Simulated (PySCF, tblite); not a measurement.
# C₄H₆N₂: protonation, part 2 of 4

tblite 0.8.0 and PySCF 2.14.0. Atoms count from 0. Earlier steps stand in the parts before.

## Step 10: Harmonic vibrations (C4H7N2+, C[n+]1cc[nH]c1): PBE0-D3(BJ)/def2-SVP

Job settings and geometry (Å):

```
{"job": {"xc": "PBE0", "basis": "def2-SVP", "d3": "d3bj", "grid": 2, "kind": "hessian"}, "charge": 1, "multiplicity": 1}
C     -1.669149    -0.118512    -0.124034
N     -0.230441     0.082767    -0.011998
C      0.718570    -0.915057    -0.051510
C      1.936748    -0.318168     0.090874
N      1.693738     1.026371     0.213245
C      0.381860     1.253003     0.149438
H     -2.173951     0.853397    -0.083996
H     -1.897951    -0.606820    -1.080273
H     -2.019035    -0.744656     0.707268
H      0.453853    -1.962346    -0.177110
H      2.938458    -0.740232     0.113666
H     -0.104376     2.224687     0.217590
H      2.399502     1.748192     0.334297
```

Log:

```text
coarse grid: 10808 points
cycle   1  E = -265.3714420186  dE =  1.318e+00  |g| = 2.771e-01  |ddm| = 3.744e+00
cycle   2  E = -265.3598138747  dE =  1.163e-02  |g| = 3.685e-01  |ddm| = 6.640e-01
cycle   3  E = -265.3928751388  dE = -3.306e-02  |g| = 4.701e-02  |ddm| = 3.538e-01
cycle   4  E = -265.3932779884  dE = -4.028e-04  |g| = 2.695e-02  |ddm| = 6.358e-02
cycle   5  E = -265.3934433777  dE = -1.654e-04  |g| = 6.692e-03  |ddm| = 2.555e-02
cycle   6  E = -265.3934514008  dE = -8.023e-06  |g| = 2.795e-03  |ddm| = 6.747e-03
final grid: 104424 points
cycle   7  E = -265.4234174580  dE = -2.383e-05  |g| = 7.879e-03  |ddm| = 2.279e-02
cycle   8  E = -265.4234040495  dE =  1.341e-05  |g| = 1.104e-02  |ddm| = 1.616e-02
cycle   9  E = -265.4234324256  dE = -2.838e-05  |g| = 2.018e-03  |ddm| = 9.925e-03
cycle  10  E = -265.4234333720  dE = -9.464e-07  |g| = 2.539e-04  |ddm| = 1.729e-03
cycle  11  E = -265.4234333833  dE = -1.135e-08  |g| = 1.333e-04  |ddm| = 2.802e-04
cycle  12  E = -265.4234333871  dE = -3.762e-09  |g| = 1.699e-05  |ddm| = 1.070e-04
cycle  13  E = -265.4234333872  dE = -4.184e-11  |g| = 1.172e-05  |ddm| = 2.556e-05
cycle  14  E = -265.4234333872  dE = -3.445e-11  |g| = 1.677e-06  |ddm| = 1.078e-05
converged SCF energy = -265.4234333872

mode    cm-1
  1      88.4
  2     250.6
  3     363.2
  4     638.9
  5     652.1
  6     682.2
  7     715.5
  8     767.3
  9     859.6
 10     905.8
 11     936.1
 12    1039.7
 13    1091.6
 14    1111.2
 15    1134.2
 16    1139.9
 17    1179.3
 18    1304.2
 19    1362.3
 20    1432.7
 21    1439.5
 22    1455.7
 23    1495.7
 24    1505.9
 25    1620.7
 26    1659.3
 27    3093.8
 28    3205.1
 29    3222.5
 30    3302.6
 31    3304.1
 32    3321.2
 33    3641.7
ZPE 298.603  H(298)-E 315.179  G(298)-E 223.382 kJ/mol  S 307.89 J/(mol K)
```

It took 3.8 min on 1 thread of Arm Neoverse V1, shared host; peak memory 1.9 GiB.

Zero-point energy 298.60 kJ/mol (xTB gave 285.47).

## Step 11: Single point (C4H7N2+, C[n+]1cc[nH]c1): wB97X-D3(BJ)/def2-TZVP

Geometry: PBE0-D3(BJ)/def2-SVP.

The job, as its differences from that of step 10:

```diff
@@ -1,2 +1,2 @@
-{"job": {"xc": "PBE0", "basis": "def2-SVP", "d3": "d3bj", "grid": 2, "kind": "hessian"}, "charge": 1, "multiplicity": 1}
+{"job": {"kind": "sp", "xc": "wB97X", "basis": "def2-TZVP", "d3": "d3bj", "grid": 2}, "charge": 1, "multiplicity": 1}
 C     -1.669149    -0.118512    -0.124034
```

Log:

```text
coarse grid: 10808 points
cycle   1  E = -266.0942165197  dE =  1.723e+00  |g| = 3.827e-01  |ddm| = 2.628e+00
cycle   2  E = -266.1240357608  dE = -2.982e-02  |g| = 2.774e-01  |ddm| = 4.905e-01
cycle   3  E = -266.1401617298  dE = -1.613e-02  |g| = 5.909e-02  |ddm| = 1.681e-01
cycle   4  E = -266.1408804635  dE = -7.187e-04  |g| = 2.331e-02  |ddm| = 6.413e-02
cycle   5  E = -266.1409888011  dE = -1.083e-04  |g| = 6.832e-03  |ddm| = 1.783e-02
cycle   6  E = -266.1409977447  dE = -8.944e-06  |g| = 2.145e-03  |ddm| = 6.062e-03
final grid: 104424 points
cycle   7  E = -266.1196555443  dE = -5.126e-05  |g| = 3.381e-03  |ddm| = 4.594e-02
cycle   8  E = -266.1196566431  dE = -1.099e-06  |g| = 2.759e-03  |ddm| = 4.760e-03
cycle   9  E = -266.1196582514  dE = -1.608e-06  |g| = 6.210e-04  |ddm| = 1.618e-03
cycle  10  E = -266.1196583274  dE = -7.599e-08  |g| = 2.202e-04  |ddm| = 4.562e-04
cycle  11  E = -266.1196583398  dE = -1.247e-08  |g| = 5.120e-05  |ddm| = 1.741e-04
cycle  12  E = -266.1196583407  dE = -8.646e-10  |g| = 1.905e-05  |ddm| = 4.630e-05
converged SCF energy = -266.1196583407
```

Run time: 12 s. Hardware: 1 thread of Arm Neoverse V1, shared host.

## Step 12: Single point (C4H6N2): wB97X-D3(BJ)/def2-TZVP in dichloromethane

Geometry: PBE0-D3(BJ)/def2-SVP.

Job settings and geometry (Å):

```
{"job": {"kind": "sp", "xc": "wB97X", "basis": "def2-TZVP", "d3": "d3bj", "grid": 2, "solvent": "dichloromethane"}, "charge": 0, "multiplicity": 1}
C     -1.665625    -0.125508    -0.114105
N     -0.240584     0.052764    -0.019177
C      0.713422    -0.933633    -0.051990
C      1.918492    -0.283654     0.079336
N      1.723959     1.062988     0.190898
C      0.426946     1.231009     0.128964
H     -2.153999     0.856779    -0.073692
H     -1.940804    -0.610624    -1.062737
H     -2.045035    -0.736475     0.719126
H      0.453776    -1.983846    -0.163377
H      2.914725    -0.724741     0.097299
H     -0.101491     2.184087     0.184765
```

Log:

```text
final grid: 99048 points
cycle   1  E = -265.7463305488  dE = -1.491e-03  |g| = 3.657e-02  |ddm| = 1.896e-01
cycle   2  E = -265.7463995873  dE = -6.904e-05  |g| = 3.879e-02  |ddm| = 1.176e-01
cycle   3  E = -265.7467176464  dE = -3.181e-04  |g| = 4.747e-03  |ddm| = 2.210e-02
cycle   4  E = -265.7467291989  dE = -1.155e-05  |g| = 2.419e-03  |ddm| = 2.940e-02
cycle   5  E = -265.7467312079  dE = -2.009e-06  |g| = 4.661e-04  |ddm| = 1.120e-02
cycle   6  E = -265.7467312877  dE = -7.976e-08  |g| = 1.925e-04  |ddm| = 2.393e-03
cycle   7  E = -265.7467312991  dE = -1.141e-08  |g| = 5.036e-05  |ddm| = 6.330e-04
cycle   8  E = -265.7467313003  dE = -1.206e-09  |g| = 1.636e-05  |ddm| = 2.268e-04
converged SCF energy = -265.7467313003
```

It took 11 s on 1 thread of Arm Neoverse V1, shared host; peak memory 0.78 GiB.

## Step 13: Single point (C4H7N2+, C[n+]1cc[nH]c1): wB97X-D3(BJ)/def2-TZVP in dichloromethane

Geometry: PBE0-D3(BJ)/def2-SVP.

Job settings and geometry (Å):

```
{"job": {"kind": "sp", "xc": "wB97X", "basis": "def2-TZVP", "d3": "d3bj", "grid": 2, "solvent": "dichloromethane"}, "charge": 1, "multiplicity": 1}
C     -1.669149    -0.118512    -0.124034
N     -0.230441     0.082767    -0.011998
C      0.718570    -0.915057    -0.051510
C      1.936748    -0.318168     0.090874
N      1.693738     1.026371     0.213245
C      0.381860     1.253003     0.149438
H     -2.173951     0.853397    -0.083996
H     -1.897951    -0.606820    -1.080273
H     -2.019035    -0.744656     0.707268
H      0.453853    -1.962346    -0.177110
H      2.938458    -0.740232     0.113666
H     -0.104376     2.224687     0.217590
H      2.399502     1.748192     0.334297
```

Log:

```text
final grid: 104424 points
cycle   1  E = -266.2024220907  dE = -5.060e-04  |g| = 1.311e-02  |ddm| = 1.178e-01
cycle   2  E = -266.2024633592  dE = -4.127e-05  |g| = 9.605e-03  |ddm| = 2.874e-02
cycle   3  E = -266.2024858205  dE = -2.246e-05  |g| = 1.976e-03  |ddm| = 7.128e-03
cycle   4  E = -266.2024879555  dE = -2.135e-06  |g| = 7.357e-04  |ddm| = 5.405e-03
cycle   5  E = -266.2024881454  dE = -1.899e-07  |g| = 3.202e-04  |ddm| = 9.022e-04
cycle   6  E = -266.2024881855  dE = -4.011e-08  |g| = 9.670e-05  |ddm| = 3.545e-04
cycle   7  E = -266.2024881928  dE = -7.306e-09  |g| = 4.191e-05  |ddm| = 2.021e-04
converged SCF energy = -266.2024881928
```

Wall time 11 s (1 thread of Arm Neoverse V1, shared host); peak memory 0.8 GiB.

## Step 14: Optimising the geometry with GFN2-xTB

This step treats C₄H₇N₂+, `C[N@H+]1C=CN=C1`.

Job settings and geometry (Å):

```
{"job": {"kind": "relax", "xc": "GFN2-xTB", "basis": "xTB"}, "charge": 1, "multiplicity": 1}
C     -1.649400    -0.131600    -0.119400
N     -0.251300     0.061400    -0.042200
C      0.730900    -0.941200    -0.048800
C      1.916000    -0.269000     0.058700
N      1.720700     1.059100     0.202200
C      0.415900     1.229300     0.120200
H     -2.153600     0.862600    -0.084700
H     -1.929400    -0.601600    -1.057700
H     -2.036000    -0.743300     0.717900
H      0.444400    -1.986500    -0.158100
H      2.907800    -0.728700     0.090400
H     -0.109900     2.177400     0.184600
H     -0.209700    -0.053100     1.030900
```

Log:

```text
step      E/eV     max force
  0    -474.49285    4.308
  1    -474.92590    1.717
  2    -475.04580    1.792
  3    -475.15519    1.452
  4    -475.25490    0.868
  5    -475.31216    0.752
  6    -475.38311    0.845
  7    -475.43604    0.766
  8    -475.48364    0.582
  9    -475.51078    0.502
 10    -475.53040    0.444
 11    -475.55735    0.418
 12    -475.58496    0.443
 13    -475.61058    0.417
 14    -475.63894    0.536
 15    -475.66961    0.525
 16    -475.70257    0.462
 17    -475.73793    0.512
 18    -475.77091    0.391
 19    -475.79190    0.326
 20    -475.80140    0.224
 21    -475.80757    0.231
 22    -475.81260    0.274
 23    -475.81874    0.174
 24    -475.82547    0.175
 25    -475.82910    0.145
 26    -475.83334    0.162
 27    -475.83593    0.148
 28    -475.83764    0.115
 29    -475.83883    0.083
 30    -475.83972    0.073
 31    -475.84042    0.076
 32    -475.84102    0.073
 33    -475.84169    0.070
 34    -475.84265    0.100
 35    -475.84392    0.122
 36    -475.84527    0.110
 37    -475.84660    0.111
 38    -475.84815    0.106
 39    -475.84997    0.122
 40    -475.85193    0.138
 41    -475.85367    0.110
 42    -475.85516    0.101
 43    -475.85673    0.132
 44    -475.85876    0.131
 45    -475.86006    0.191
 46    -475.86181    0.094
 47    -475.86248    0.058
 48    -475.86304    0.050
 49    -475.86328    0.047
 50    -475.86349    0.022
 51    -475.86354    0.017
 52    -475.86358    0.014
 53    -475.86362    0.018
 54    -475.86365    0.016
 55    -475.86367    0.011
 56    -475.86368    0.006
```

The steps of the relaxation: (not every step is listed)

```
step  energy from step 0 (eV)  largest force (eV/Å)
   0                   0.0000                4.3080
   1                  -0.4331                1.7166
   2                  -0.5530                1.7924
   3                  -0.6623                1.4519
   4                  -0.7621                0.8676
   5                  -0.8193                0.7519
   6                  -0.8903                0.8454
   7                  -0.9432                0.7660
   8                  -0.9908                0.5817
  12                  -1.0921                0.4433
  16                  -1.2097                0.4618
  20                  -1.3086                0.2237
  24                  -1.3326                0.1755
  28                  -1.3448                0.1154
  32                  -1.3482                0.0732
  36                  -1.3524                0.1104
  40                  -1.3591                0.1384
  44                  -1.3659                0.1310
  48                  -1.3702                0.0499
  51                  -1.3707                0.0167
  52                  -1.3707                0.0145
  53                  -1.3708                0.0180
  54                  -1.3708                0.0160
  55                  -1.3708                0.0110
  56                  -1.3708                0.0058
```

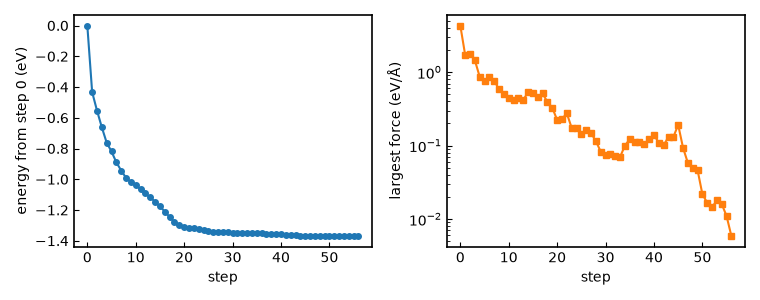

Energy and largest force along the relaxation.

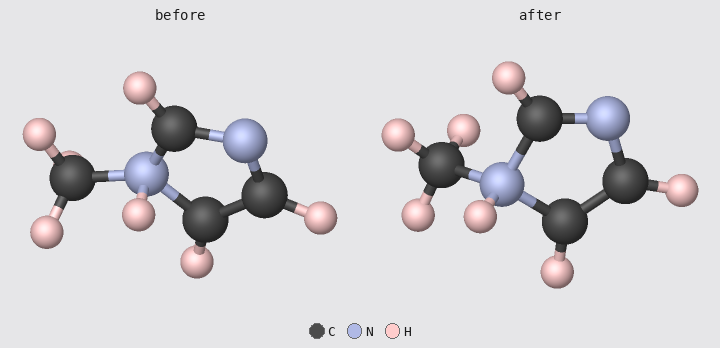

The geometry before (left) and after (right).

Distances of close pairs at the start and the end, largest changes first:

```
  bond  before (Å)  after (Å)  change (Å)
 N1–C5       1.355      1.497      +0.142
 N4–C5       1.318      1.250      -0.068
 C0–N1       1.413      1.482      +0.068
 N1–C2       1.404      1.457      +0.053
N1–H12       1.080      1.030      -0.050
 C3–N4       1.350      1.396      +0.046
 C2–C3       1.367      1.337      -0.029
 C0–H6       1.115      1.089      -0.027
```

The end geometry stands in the next job.

## Step 15: Vibrational analysis with GFN2-xTB

Job settings and geometry (Å):

```
{"job": {"kind": "ir", "xc": "GFN2-xTB", "basis": "xTB"}, "charge": 1, "multiplicity": 1}
C     -1.568469    -0.119205    -0.201729
N     -0.297290     0.043975     0.541568
C      0.705025    -0.974083     0.257309
C      1.805383    -0.361151    -0.192062
N      1.616769     1.021695    -0.225699
C      0.462025     1.281056     0.177236
H     -2.240866     0.706747     0.023709
H     -1.358295    -0.129887    -1.270635
H     -2.047586    -1.056760     0.076478
H      0.481778    -2.011641     0.405692
H      2.743463    -0.777571    -0.507134
H      0.005170     2.248491     0.260706
H     -0.510616     0.063013     1.548737
```

Log:

```text
mode    cm-1     km/mol
  1     161.4      0.31
  2     215.4      0.09
  3     278.1      1.58
  4     521.8      1.54
  5     586.9     14.24
  6     729.3     23.67
  7     768.3      8.38
  8     779.5     15.39
  9     825.4     27.48
 10     845.2     68.98
 11     877.7      7.83
 12     943.2      0.08
 13    1019.5     48.68
 14    1031.2     18.36
 15    1058.7     30.19
 16    1072.1      9.09
 17    1102.3     21.66
 18    1108.9      0.45
 19    1161.9     21.40
 20    1215.0     36.54
 21    1236.9     12.23
 22    1404.8     18.39
 23    1439.4     27.22
 24    1444.5     25.14
 25    1553.6      9.71
 26    1661.2     72.56
 27    3047.6      1.10
 28    3052.5      0.42
 29    3052.7      0.25
 30    3159.4     38.64
 31    3160.7     26.96
 32    3164.8     59.01
 33    3182.6     12.44
ZPE 280.302  H(298)-E 297.437  G(298)-E 204.986 kJ/mol  S 310.08 J/(mol K)
```

Which atoms move in the most intense modes:

```
cm⁻¹  km/mol                       atoms
 825    27.5           H11 45 %, C5 23 %
 845    69.0  C5 39 %, N4 22 %, H11 11 %
1020    48.7  H12 49 %, H8 14 %, H7 13 %
1059    30.2           H10 39 %, H9 15 %
1215    36.5  H12 38 %, N1 11 %, H7 10 %
1661    72.6            C5 44 %, N4 44 %
3159    38.6           H10 76 %, H9 13 %
3165    59.0                    H12 82 %
```

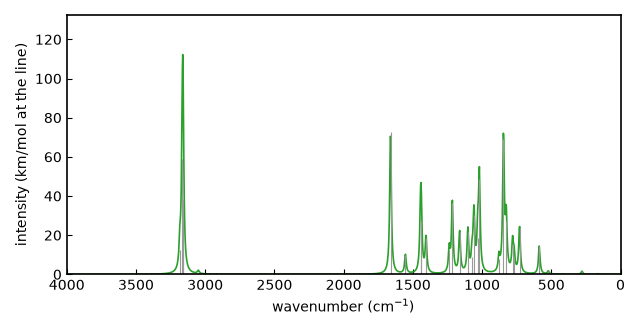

The infrared spectrum from these modes, unscaled. Lines are broadened to a width of 14 cm⁻¹ (Lorentzian).

## Step 16: Geometry optimisation at PBE0-D3(BJ)/def2-SVP

This step treats C4H7N2+, `C[N@H+]1C=CN=C1`.

The job, as its differences from that of step 15:

```diff
@@ -1,2 +1,2 @@
-{"job": {"kind": "ir", "xc": "GFN2-xTB", "basis": "xTB"}, "charge": 1, "multiplicity": 1}
+{"job": {"xc": "PBE0", "basis": "def2-SVP", "d3": "d3bj", "grid": 1, "kind": "geom"}, "charge": 1, "multiplicity": 1}
 C     -1.568469    -0.119205    -0.201729
```

Log:

```text
step   0  E = -265.32921969  max force = 0.012250
step   1  E = -265.33129595  max force = 0.003286
step   2  E = -265.33132834  max force = 0.000275
step   3  E = -265.33132877  max force = 0.000054
optimisation converged
```

It took 18 s on 1 thread of Arm Neoverse V1, shared host; peak memory 0.8 GiB.

Along the way:

```
step  energy from step 0 (eV)  largest force component (eV/Å)
   0                   0.0000                          0.6299
   1                  -0.0565                          0.1690
   2                  -0.0574                          0.0141
   3                  -0.0574                          0.0028
```

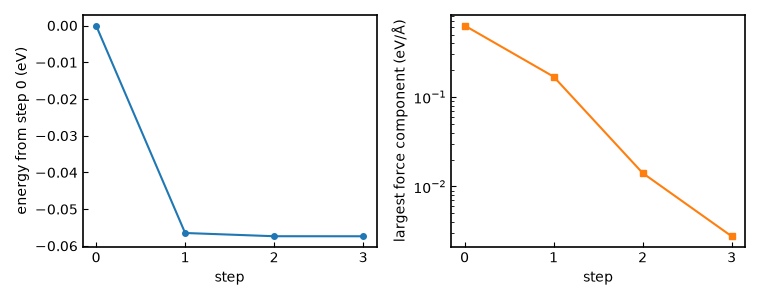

Energy and force, step by step.

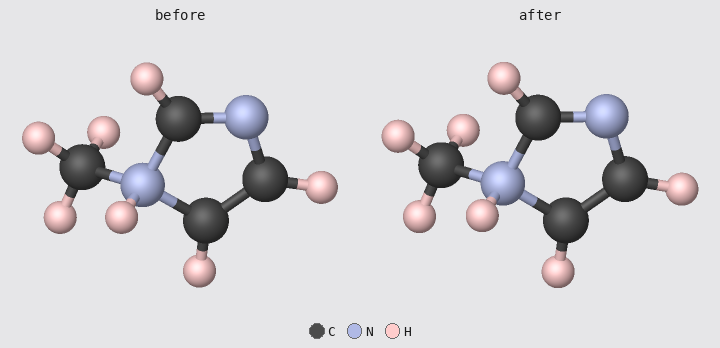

The geometry before (left) and after (right).

Distances of close pairs at the start and the end, largest changes first:

```
  bond  before (Å)  after (Å)  change (Å)
C5–H11       1.073      1.094      +0.021
 C0–N1       1.482      1.501      +0.020
 C2–H9       1.072      1.089      +0.017
C3–H10       1.074      1.090      +0.016
 C3–N4       1.396      1.411      +0.014
 N4–C5       1.250      1.259      +0.009
 C0–H6       1.089      1.097      +0.008
 C0–H8       1.089      1.096      +0.007
```

The final coordinates are the input of the step that follows.

```
                         at the end point                value
  point group (found at 0.08 Å tolerance)                   C1
rotational constants (GHz, main isotopes)  7.492, 3.741, 2.778
```

## Step 17: Harmonic vibrations (C₄H₇N₂+, C[N@H+]1C=CN=C1): PBE0-D3(BJ)/def2-SVP

Job settings and geometry (Å):

```
{"job": {"xc": "PBE0", "basis": "def2-SVP", "d3": "d3bj", "grid": 2, "kind": "hessian"}, "charge": 1, "multiplicity": 1}
C     -1.584367    -0.110473    -0.224570
N     -0.288252     0.043697     0.517560
C      0.709782    -0.991292     0.253389
C      1.814053    -0.364126    -0.172799
N      1.634649     1.034367    -0.213411
C      0.462136     1.285665     0.171617
H     -2.236842     0.734332     0.028537
H     -1.362136    -0.121783    -1.298500
H     -2.051001    -1.054484     0.080999
H      0.463181    -2.039323     0.414533
H      2.764037    -0.808757    -0.469550
H     -0.038433     2.252872     0.272196
H     -0.491684     0.070422     1.531685
```

Log:

```text
coarse grid: 10808 points
cycle   1  E = -265.2296132424  dE =  1.209e+00  |g| = 5.163e-01  |ddm| = 3.700e+00
cycle   2  E = -265.0807648667  dE =  1.488e-01  |g| = 9.877e-01  |ddm| = 1.377e+00
cycle   3  E = -265.2976735741  dE = -2.169e-01  |g| = 9.166e-02  |ddm| = 8.468e-01
cycle   4  E = -265.2987597504  dE = -1.086e-03  |g| = 6.045e-02  |ddm| = 1.139e-01
cycle   5  E = -265.2995751785  dE = -8.154e-04  |g| = 8.341e-03  |ddm| = 5.406e-02
cycle   6  E = -265.2995890032  dE = -1.382e-05  |g| = 3.276e-03  |ddm| = 1.042e-02
cycle   7  E = -265.2995915429  dE = -2.540e-06  |g| = 1.017e-03  |ddm| = 3.560e-03
final grid: 104424 points
cycle   8  E = -265.3313195064  dE = -2.725e-05  |g| = 6.025e-03  |ddm| = 2.133e-02
cycle   9  E = -265.3313197472  dE = -2.409e-07  |g| = 6.084e-03  |ddm| = 1.178e-02
cycle  10  E = -265.3313290095  dE = -9.262e-06  |g| = 1.337e-03  |ddm| = 6.210e-03
cycle  11  E = -265.3313294515  dE = -4.420e-07  |g| = 2.506e-04  |ddm| = 1.342e-03
cycle  12  E = -265.3313294644  dE = -1.291e-08  |g| = 9.421e-05  |ddm| = 2.825e-04
cycle  13  E = -265.3313294663  dE = -1.925e-09  |g| = 3.359e-05  |ddm| = 1.007e-04
cycle  14  E = -265.3313294666  dE = -2.414e-10  |g| = 7.654e-06  |ddm| = 3.166e-05
cycle  15  E = -265.3313294666  dE = -1.421e-11  |g| = 1.540e-06  |ddm| = 7.525e-06
converged SCF energy = -265.3313294666

mode    cm-1
  1     184.5
  2     246.1
  3     306.7
  4     548.1
  5     596.7
  6     744.4
  7     762.9
  8     824.0
  9     858.6
 10     913.1
 11     970.1
 12     975.6
 13    1055.9
 14    1097.6
 15    1116.1
 16    1134.1
 17    1165.1
 18    1231.5
 19    1292.7
 20    1333.3
 21    1344.9
 22    1437.2
 23    1464.6
 24    1474.2
 25    1652.4
 26    1730.4
 27    3097.0
 28    3225.8
 29    3230.8
 30    3256.1
 31    3280.9
 32    3306.0
 33    3393.7
ZPE 294.587  H(298)-E 311.020  G(298)-E 219.826 kJ/mol  S 305.87 J/(mol K)
```

It took 3.8 min on 1 thread of Arm Neoverse V1, shared host; peak memory 2 GiB.

Zero-point energy 294.59 kJ/mol (xTB gave 280.30).

## Step 18: Single point (C4H7N2+, C[N@H+]1C=CN=C1): wB97X-D3(BJ)/def2-TZVP

Geometry: PBE0-D3(BJ)/def2-SVP.

The job, as its differences from that of step 17:

```diff
@@ -1,2 +1,2 @@
-{"job": {"xc": "PBE0", "basis": "def2-SVP", "d3": "d3bj", "grid": 2, "kind": "hessian"}, "charge": 1, "multiplicity": 1}
+{"job": {"kind": "sp", "xc": "wB97X", "basis": "def2-TZVP", "d3": "d3bj", "grid": 2}, "charge": 1, "multiplicity": 1}
 C     -1.584367    -0.110473    -0.224570
```

Log:

```text
coarse grid: 10808 points
cycle   1  E = -265.9486740374  dE =  1.569e+00  |g| = 6.326e-01  |ddm| = 2.618e+00
cycle   2  E = -265.9412626944  dE =  7.411e-03  |g| = 7.660e-01  |ddm| = 8.618e-01
cycle   3  E = -266.0577114317  dE = -1.164e-01  |g| = 7.256e-02  |ddm| = 3.924e-01
cycle   4  E = -266.0588485696  dE = -1.137e-03  |g| = 3.873e-02  |ddm| = 8.599e-02
cycle   5  E = -266.0591858540  dE = -3.373e-04  |g| = 9.621e-03  |ddm| = 3.508e-02
cycle   6  E = -266.0592157342  dE = -2.988e-05  |g| = 3.541e-03  |ddm| = 1.205e-02
cycle   7  E = -266.0592204118  dE = -4.678e-06  |g| = 1.063e-03  |ddm| = 5.429e-03
final grid: 104424 points
cycle   8  E = -266.0388928187  dE = -4.854e-05  |g| = 2.418e-03  |ddm| = 3.615e-02
cycle   9  E = -266.0388939119  dE = -1.093e-06  |g| = 1.191e-03  |ddm| = 3.499e-03
cycle  10  E = -266.0388942084  dE = -2.965e-07  |g| = 3.176e-04  |ddm| = 8.380e-04
cycle  11  E = -266.0388942320  dE = -2.364e-08  |g| = 1.506e-04  |ddm| = 3.373e-04
cycle  12  E = -266.0388942371  dE = -5.067e-09  |g| = 3.623e-05  |ddm| = 1.164e-04
converged SCF energy = -266.0388942371
```

It took 11 s on 1 thread of Arm Neoverse V1, shared host; peak memory 0.81 GiB.

## Step 19: Single point (C4H7N2+, C[N@H+]1C=CN=C1): wB97X-D3(BJ)/def2-TZVP in dichloromethane

Geometry: PBE0-D3(BJ)/def2-SVP.

The job, as its differences from that of step 18:

```diff
@@ -1,2 +1,2 @@
-{"job": {"kind": "sp", "xc": "wB97X", "basis": "def2-TZVP", "d3": "d3bj", "grid": 2}, "charge": 1, "multiplicity": 1}
+{"job": {"kind": "sp", "xc": "wB97X", "basis": "def2-TZVP", "d3": "d3bj", "grid": 2, "solvent": "dichloromethane"}, "charge": 1, "multiplicity": 1}
 C     -1.584367    -0.110473    -0.224570
```

Log:

```text
final grid: 104424 points
cycle   1  E = -266.1309476103  dE = -1.848e-03  |g| = 4.729e-02  |ddm| = 2.434e-01
cycle   2  E = -266.1309370188  dE =  1.059e-05  |g| = 5.193e-02  |ddm| = 1.006e-01
cycle   3  E = -266.1314998066  dE = -5.628e-04  |g| = 4.288e-03  |ddm| = 2.705e-02
cycle   4  E = -266.1315094307  dE = -9.624e-06  |g| = 1.707e-03  |ddm| = 2.271e-02
cycle   5  E = -266.1315104634  dE = -1.033e-06  |g| = 6.265e-04  |ddm| = 6.266e-03
cycle   6  E = -266.1315105801  dE = -1.167e-07  |g| = 1.369e-04  |ddm| = 1.656e-03
cycle   7  E = -266.1315105882  dE = -8.120e-09  |g| = 5.344e-05  |ddm| = 4.994e-04
converged SCF energy = -266.1315105882
```

Wall time 11 s (1 thread of Arm Neoverse V1, shared host); peak memory 0.81 GiB.

(Part 2 of 4 ends here.)
